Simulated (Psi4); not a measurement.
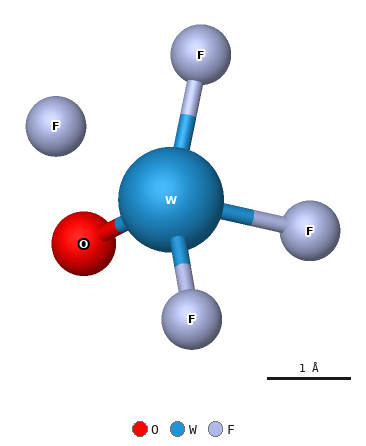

The structure as given in the input (ball-and-stick view, seen at a tilt). Sticks mark near contacts. Bond lengths as drawn: F–W 1.85 Å and O–W 1.67 Å.

# Single-point calculation of WOF$_{4}$ (part 1 of 2)

- system: WOF$_{4}$
- method: B3LYP/def2-TZVP, UKS, dispersion D3(BJ), core potentials def2 (Psi4 1.11)

### The input (input.inp)
```
memory 1600 MB

molecule system {
  0 1
  O
  W 1 R2
  F 2 R3 1 A3
  F 2 R4 1 A4 3 D4
  F 2 R5 1 A5 4 D5
  F 2 R6 1 A6 4 D6

  R2 = 1.670523
  R3 = 1.847651
  A3 = 105.12326
  R4 = 1.847655
  A4 = 105.11785
  D4 = -90.0008
  R5 = 1.84766
  A5 = 105.12317
  D5 = -89.99942
  R6 = 2.402
  A6 = 105.1178
  D6 = -179.99992
  symmetry c1
}

set {
  basis     def2-TZVP
  reference uks
  guess_mix true
}

set reference uhf
set stability_analysis follow
set max_attempts 5
energy("scf")
set reference uks
set stability_analysis none
set guess read
set guess_mix false

e, wfn = energy("b3lyp-d3bj", return_wfn=True)
print_variables()
```

Run as:
```bash
psi4 -n 1 input.inp input.out
```

### Log
```
Psi4 1.11 release

   => Loading Basis Set <=

    Name: DEF2-TZVP
    Role: ORBITAL
    Keyword: BASIS

    !!!  WARNING: ECP capability is in beta. Please check occupations closely.  !!!

         ---------------------------------------------------------
                                   SCF
                              UHF Reference
                        1 Threads,   1525 MiB Core
         ---------------------------------------------------------

  ==> Geometry <==

    Molecular point group: c1
    Full point group: C1

    Geometry (in Angstrom), charge = 0, multiplicity = 1:

       Center              X                  Y                   Z               Mass
    ------------   -----------------  -----------------  -----------------  -----------------
         O           -0.036846213651    -0.000000358776    -1.716376604745    15.994914619570
         W           -0.036846213651    -0.000000358776    -0.045853604745   183.950930920000
         F           -0.036846213651    -1.783661284736     0.436191952238    18.998403162730
         F           -1.820556508907     0.000024546518     0.436024575921    18.998403162730
         F           -0.036839364848     1.783670012668     0.436191498524    18.998403162730
         F            2.282024538393    -0.000029498565     0.580598655581    18.998403162730

  Running in c1 symmetry.

  Rotational constants: A =      0.09139  B =      0.07427  C =      0.05930 [cm^-1]
  Rotational constants: A =   2739.84678  B =   2226.52413  C =   1777.64566 [MHz]
  Nuclear repulsion =  309.768529151072585

  Charge       = 0
  Multiplicity = 1
  Electrons    = 58
  Nalpha       = 29
  Nbeta        = 29

  ==> Algorithm <==

  SCF Algorithm Type is DF.
  DIIS enabled.
  MOM disabled.
  Fractional occupation disabled.
  Guess Type is SAD.
  Energy threshold   = 1.00e-06
  Density threshold  = 1.00e-06
  Integral threshold = 1.00e-12

  ==> Primary Basis <==

  Basis Set: DEF2-TZVP
    Blend: DEF2-TZVP
    Number of shells: 69
    Number of basis functions: 195
    Number of Cartesian functions: 226
    Spherical Harmonics?: true
    Max angular momentum: 3

  Core potential: DEF2-TZVP
    Number of shells: 4
    Number of ECP primitives: 10
    Number of ECP core electrons: 60
    Max angular momentum: 3

   => Loading Basis Set <=

    Name: (DEF2-TZVP AUX)
    Role: JKFIT
    Keyword: DF_BASIS_SCF

  ==> Integral Setup <==

  DFHelper Memory: AOs need 0.169 GiB; user supplied 1.118 GiB.
  SCF_SUBTYPE=INCORE selected. In-core MEM_DF algorithm will be used.
  Using in-core AOs.

  ==> MemDFJK: Density-Fitted J/K Matrices <==

    J tasked:                   Yes
    K tasked:                   Yes
    wK tasked:                   No
    Memory [MiB]:              1144
    Algorithm:                 Core
    Schwarz Cutoff:           1E-12
    Mask sparsity (%):      10.8876
    Fitting Condition:        1E-10

   => Auxiliary Basis Set <=

  Basis Set: (DEF2-TZVP AUX)
    Blend: DEF2-UNIVERSAL-JKFIT
    Number of shells: 170
    Number of basis functions: 612
    Number of Cartesian functions: 806
    Spherical Harmonics?: true
    Max angular momentum: 6

  Minimum eigenvalue in the overlap matrix is 2.6946642401E-03.
  Reciprocal condition number of the overlap matrix is 5.5376995386E-04.
    Using symmetric orthogonalization.

  ==> Pre-Iterations <==

  SCF Guess: Superposition of Atomic Densities via on-the-fly atomic UHF (no occupation information).

   -------------------------
    Irrep   Nso     Nmo
   -------------------------
     A        195     195
   -------------------------
    Total     195     195
   -------------------------

  ==> Iterations <==

                           Total Energy        Delta E     RMS |[F,P]|

   @DF-UHF iter SAD:  -536.95712959654247   -5.36957e+02   0.00000e+00
  Mixing beta HOMO/LUMO orbitals (29,30)
   @DF-UHF iter   1:  -538.68076630745861   -1.72364e+00   6.56699e-03 ADIIS/DIIS
   @DF-UHF iter   2:  -536.73562055679815    1.94515e+00   1.37778e-02 ADIIS/DIIS
   @DF-UHF iter   3:  -537.08204051465714   -3.46420e-01   1.33153e-02 ADIIS/DIIS
   @DF-UHF iter   4:  -539.27536943845405   -2.19333e+00   1.93965e-03 ADIIS/DIIS
   @DF-UHF iter   5:  -539.33371745751163   -5.83480e-02   7.87938e-04 ADIIS/DIIS
   @DF-UHF iter   6:  -539.34333312721537   -9.61567e-03   2.78389e-04 ADIIS/DIIS
   @DF-UHF iter   7:  -539.34590375734274   -2.57063e-03   1.11562e-04 ADIIS/DIIS
   @DF-UHF iter   8:  -539.34664269494544   -7.38938e-04   4.13248e-05 DIIS
   @DF-UHF iter   9:  -539.34676657397722   -1.23879e-04   1.32679e-05 DIIS
   @DF-UHF iter  10:  -539.34677701274120   -1.04388e-05   6.18911e-06 DIIS
   @DF-UHF iter  11:  -539.34677844583155   -1.43309e-06   2.47842e-06 DIIS
   @DF-UHF iter  12:  -539.34677879849608   -3.52665e-07   1.07032e-06 DIIS
   @DF-UHF iter  13:  -539.34677888843271   -8.99366e-08   6.59714e-07 DIIS
  Energy and wave function converged.

    Wavefunction stable under totally symmetric rotations.
    Lowest totally symmetric eigenvalue: 0.040073
    Lowest UHF->UHF stability eigenvalues:
       A 0.040073

    Stability analysis over.

  ==> Post-Iterations <==

   @Spin Contamination Metric:   1.259441319E-06
   @S^2 Expected:                0.000000000E+00
   @S^2 Observed:                1.259441319E-06
   @S   Expected:                0.000000000E+00
   @S   Observed:                0.000000000E+00

    Orbital Energies [Eh]
    ---------------------

    Alpha Occupied:

       1A    -26.378967     2A    -26.372512     3A    -26.372507
       4A    -26.226490     5A    -20.718093     6A     -3.750218
       7A     -2.241252     8A     -2.226527     9A     -2.212269
      10A     -1.656867    11A     -1.641827    12A     -1.617450
      13A     -1.462857    14A     -1.370344    15A     -0.819198
      16A     -0.792008    17A     -0.783660    18A     -0.774204
      19A     -0.766976    20A     -0.728441    21A     -0.718275
      22A     -0.715071    23A     -0.694899    24A     -0.676614
      25A     -0.638760    26A     -0.629654    27A     -0.565484
      28A     -0.565166    29A     -0.560432

    Alpha Virtual:

      30A     -0.061889    31A     -0.028006    32A      0.006326
      33A      0.030028    34A      0.051526    35A      0.097664
      36A      0.172244    37A      0.177556    38A      0.185741
      39A      0.292458    40A      0.305640    41A      0.314188
      42A      0.315325    43A      0.334053    44A      0.348387
      45A      0.558101    46A      0.603084    47A      0.620129
      48A      0.676545    49A      0.678286    50A      0.686899
      51A      0.699697    52A      0.750479    53A      0.776427
      54A      0.800953    55A      0.803213    56A      0.847577
      57A      0.858754    58A      0.882313    59A      0.901857
      60A      0.905659    61A      0.937616    62A      0.941921
      63A      1.049665    64A      1.055741    65A      1.084808
      66A      1.091908    67A      1.097986    68A      1.100702
      69A      1.125866    70A      1.135026    71A      1.143448
      72A      1.146569    73A      1.185288    74A      1.186009
      75A      1.224448    76A      1.369203    77A      1.474170
      78A      1.638700    79A      1.662721    80A      1.717931
      81A      1.762027    82A      1.834910    83A      2.103215
      84A      2.115745    85A      2.191967    86A      2.206810
      87A      2.221899    88A      2.226575    89A      2.245317
      90A      2.260585    91A      2.282428    92A      2.311275
      93A      2.343474    94A      2.355470    95A      2.400507
      96A      2.407271    97A      2.487040    98A      2.554777
      99A      2.565256   100A      2.624166   101A      2.663383
     102A      2.706135   103A      2.858553   104A      2.894766
     105A      2.898840   106A      3.058348   107A      3.059991
     108A      3.214465   109A      3.646951   110A      3.652165
     111A      3.657687   112A      3.681676   113A      3.717067
     114A      3.760674   115A      3.772158   116A      3.776403
     117A      3.781776   118A      3.966250   119A      3.968983
     120A      4.039289   121A      4.056795   122A      4.307786
     123A      4.377896   124A      4.380730   125A      4.517635
     126A      5.441595   127A      5.442260   128A      5.454324
     129A      5.471608   130A      5.522941   131A      5.541939
     132A      5.554955   133A      6.641759   134A      6.688772
     135A      6.916835   136A      6.927509   137A      7.128314
     138A      7.278080   139A      7.290411   140A      7.295250
     141A      7.299773   142A      7.302776   143A      7.305773
     144A      7.309440   145A      7.314515   146A      7.314685
     147A      7.317824   148A      7.318206   149A      7.319049
     150A      7.320567   151A      7.325058   152A      7.327592
     153A      7.335521   154A      7.352330   155A      7.357699
     156A      7.380452   157A      7.400634   158A      7.424845
     159A      7.464514   160A      7.465079   161A      7.468034
     162A      7.468466   163A      7.478559   164A      7.482302
     165A      7.482336   166A      8.792347   167A      8.803962
     168A      8.813011   169A      8.815776   170A      8.824564
     171A      8.836254   172A      8.862126   173A      8.944874
     174A      8.946329   175A      8.952980   176A      8.954372
     177A      8.965588   178A      9.001835   179A      9.023306
     180A      9.036622   181A      9.112649   182A      9.116506
     183A      9.247642   184A      9.334802   185A      9.345409
     186A     41.295761   187A     42.532283   188A     43.108062
     189A     44.974813   190A     58.492208   191A     58.520985
     192A     58.579973   193A     58.675558   194A     70.462976
     195A    583.250192

    Beta Occupied:

       1A    -26.378962     2A    -26.372508     3A    -26.372503
       4A    -26.226543     5A    -20.718140     6A     -3.750171
       7A     -2.241178     8A     -2.226493     9A     -2.212185
      10A     -1.656858    11A     -1.641809    12A     -1.617440
      13A     -1.463016    14A     -1.370486    15A     -0.819191
      16A     -0.792000    17A     -0.783639    18A     -0.774194
      19A     -0.766956    20A     -0.728427    21A     -0.718272
      22A     -0.715060    23A     -0.694895    24A     -0.676659
      25A     -0.638926    26A     -0.629756    27A     -0.565620
      28A     -0.565232    29A     -0.560726

    Beta Virtual:

      30A     -0.061858    31A     -0.027961    32A      0.006344
      33A      0.030050    34A      0.051532    35A      0.097683
      36A      0.172246    37A      0.177553    38A      0.185732
      39A      0.292467    40A      0.305644    41A      0.314192
      42A      0.315332    43A      0.334057    44A      0.348391
      45A      0.558106    46A      0.603090    47A      0.620122
      48A      0.676518    49A      0.678268    50A      0.686896
      51A      0.699688    52A      0.750487    53A      0.776442
      54A      0.800934    55A      0.803217    56A      0.847578
      57A      0.858753    58A      0.882313    59A      0.901839
      60A      0.905655    61A      0.937605    62A      0.941925
      63A      1.049685    64A      1.055745    65A      1.084829
      66A      1.091950    67A      1.098015    68A      1.100737
      69A      1.125895    70A      1.135036    71A      1.143457
      72A      1.146584    73A      1.185293    74A      1.186012
      75A      1.224459    76A      1.369221    77A      1.474180
      78A      1.638706    79A      1.662719    80A      1.717878
      81A      1.762022    82A      1.834892    83A      2.103207
      84A      2.115728    85A      2.191968    86A      2.206803
      87A      2.221893    88A      2.226575    89A      2.245308
      90A      2.260581    91A      2.282418    92A      2.311263
      93A      2.343468    94A      2.355462    95A      2.400480
      96A      2.407230    97A      2.487045    98A      2.554776
      99A      2.565254   100A      2.624168   101A      2.663335
     102A      2.706135   103A      2.858559   104A      2.894768
     105A      2.898837   106A      3.058249   107A      3.059936
     108A      3.214426   109A      3.646952   110A      3.652167
     111A      3.657685   112A      3.681654   113A      3.717073
     114A      3.760641   115A      3.772065   116A      3.776361
     117A      3.781779   118A      3.966253   119A      3.968959
     120A      4.039293   121A      4.056798   122A      4.307783
     123A      4.377900   124A      4.380688   125A      4.517629
     126A      5.441546   127A      5.442210   128A      5.454289
     129A      5.471572   130A      5.522907   131A      5.541918
     132A      5.554929   133A      6.641662   134A      6.688676
     135A      6.916763   136A      6.927464   137A      7.128267
     138A      7.278082   139A      7.290414   140A      7.295252
     141A      7.299775   142A      7.302777   143A      7.305775
     144A      7.309442   145A      7.314518   146A      7.314687
     147A      7.317826   148A      7.318209   149A      7.319051
     150A      7.320569   151A      7.325060   152A      7.327594
     153A      7.335525   154A      7.352332   155A      7.357701
     156A      7.380454   157A      7.400635   158A      7.424846
     159A      7.464461   160A      7.465026   161A      7.467996
     162A      7.468429   163A      7.478502   164A      7.482292
     165A      7.482326   166A      8.792353   167A      8.803967
     168A      8.813017   169A      8.815782   170A      8.824569
     171A      8.836259   172A      8.862125   173A      8.944863
     174A      8.946291   175A      8.952954   176A      8.954308
     177A      8.965537   178A      9.001807   179A      9.023290
     180A      9.036619   181A      9.112538   182A      9.116503
     183A      9.247648   184A      9.334805   185A      9.345407
     186A     41.295770   187A     42.532287   188A     43.108066
     189A     44.974790   190A     58.492206   191A     58.520987
     192A     58.579951   193A     58.675559   194A     70.462979
     195A    583.250192

    Final Occupation by Irrep:
              A
    DOCC [    29 ]
    SOCC [     0 ]
    NA   [    29 ]
    NB   [    29 ]

  @DF-UHF Final Energy:  -539.34677888843271

   => Energetics <=

    Nuclear Repulsion Energy =            309.7685291510725847
    One-Electron Energy =               -1388.8757199304977803
    Two-Electron Energy =                 539.7604118909926001
    Total Energy =                       -539.3467788884327092

  UHF NO Occupations:
  HONO-2 :   27  A 2.0000000
  HONO-1 :   28  A 1.9999998
  HONO-0 :   29  A 1.9999996
  LUNO+0 :   30  A 0.0000004
  LUNO+1 :   31  A 0.0000002
  LUNO+2 :   32  A 0.0000000
  LUNO+3 :   33  A 0.0000000

Computation Completed

Properties will be evaluated at   0.000000,   0.000000,   0.000000 [a0]

Properties computed using the SCF density matrix

 Multipole Moments:

 ------------------------------------------------------------------------------------
     Multipole            Electronic (a.u.)      Nuclear  (a.u.)        Total (a.u.)
 ------------------------------------------------------------------------------------

 L = 1.  Multiply by 2.5417464519 to convert [e a0] to [Debye]
 Dipole X            :         -6.3819781            5.0633801           -1.3185980
 Dipole Y            :         -0.0000663            0.0000493           -0.0000170
 Dipole Z            :         -5.1772022            4.9663833           -0.2108189
 Magnitude           :                                                    1.3353446

 ------------------------------------------------------------------------------------

	total time  =         15 seconds =       0.25 minutes

   => Loading Basis Set <=

    Name: DEF2-TZVP
    Role: ORBITAL
    Keyword: BASIS

    !!!  WARNING: ECP capability is in beta. Please check occupations closely.  !!!

   => B3LYP-D3(BJ): Empirical Dispersion <=

        s6 =       1.000000
        s8 =       1.988900
        a1 =       0.398100
        a2 =       4.421100

         ---------------------------------------------------------
                                   SCF
                              UKS Reference
                        1 Threads,   1525 MiB Core
         ---------------------------------------------------------

  ==> Geometry <==

    Molecular point group: c1
    Full point group: C1

    Geometry (in Angstrom), charge = 0, multiplicity = 1:

       Center              X                  Y                   Z               Mass
    ------------   -----------------  -----------------  -----------------  -----------------
         O           -0.036846213651    -0.000000358776    -1.716376604745    15.994914619570
         W           -0.036846213651    -0.000000358776    -0.045853604745   183.950930920000
         F           -0.036846213651    -1.783661284736     0.436191952238    18.998403162730
         F           -1.820556508907     0.000024546518     0.436024575921    18.998403162730
         F           -0.036839364848     1.783670012668     0.436191498524    18.998403162730
         F            2.282024538393    -0.000029498565     0.580598655581    18.998403162730

  Running in c1 symmetry.
```

Run time: the Psi4 run behind this (6 atoms in its input) needed 29 s (wall time) on one thread of Intel Xeon 6975P-C (Granite Rapids). The host was shared with other jobs, which can slow a run.
